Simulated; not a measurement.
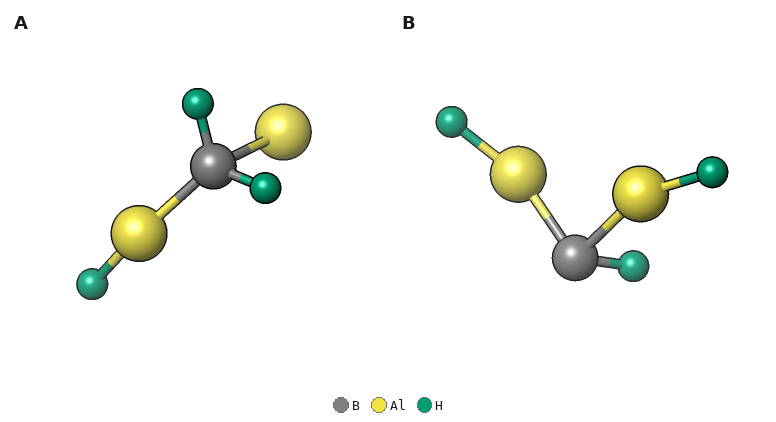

2 stationary structures of one formula. Geometries: PBE0-D4/def2-TZVP. Electronic energies: RHF-CCSD(T) (frozen core)/def2-TZVPP, without zero-point energy. No frequency run is at hand to confirm each as a minimum.

Question: Rank them by energy, lowest first.

Answer: A is lowest (Cs); B lies 48.8 kJ/mol above it (C1).

Give E(B) − E(A) in kJ/mol at these levels too: ωB97M-V/def2-TZVPP; PBE0-D4/def2-TZVP; r2SCAN-D4/def2-TZVPP; PBE-D4/def2-TZVPP; RHF-CCSD(T) (frozen core)/def2-TZVPP; B3LYP-D4/def2-TZVPP; PBE0-D4/def2-TZVPP.

```
                               level  E(B) − E(A) (kJ/mol)
                  ωB97M-V/def2-TZVPP                 +69.0
                   PBE0-D4/def2-TZVP                 +60.2
                r2SCAN-D4/def2-TZVPP                 +41.9
                   PBE-D4/def2-TZVPP                 +61.2
RHF-CCSD(T) (frozen core)/def2-TZVPP                 +48.8
                 B3LYP-D4/def2-TZVPP                 +74.4
                  PBE0-D4/def2-TZVPP                 +60.4
```

Time and hardware: 14 timed runs behind this (inputs of 6 atoms) needed 1.6 to 17 s of wall time each (median 3.8 s), on 2 threads of Arm Neoverse V1. Among them: PBE-D4/def2-TZVPP (2 runs), 1.6 to 2 s each; PBE0-D4/def2-TZVP (2 runs), 17 s each. This isn't a like-for-like benchmark. The hosts were shared, so the times are rough. The program was a development build.
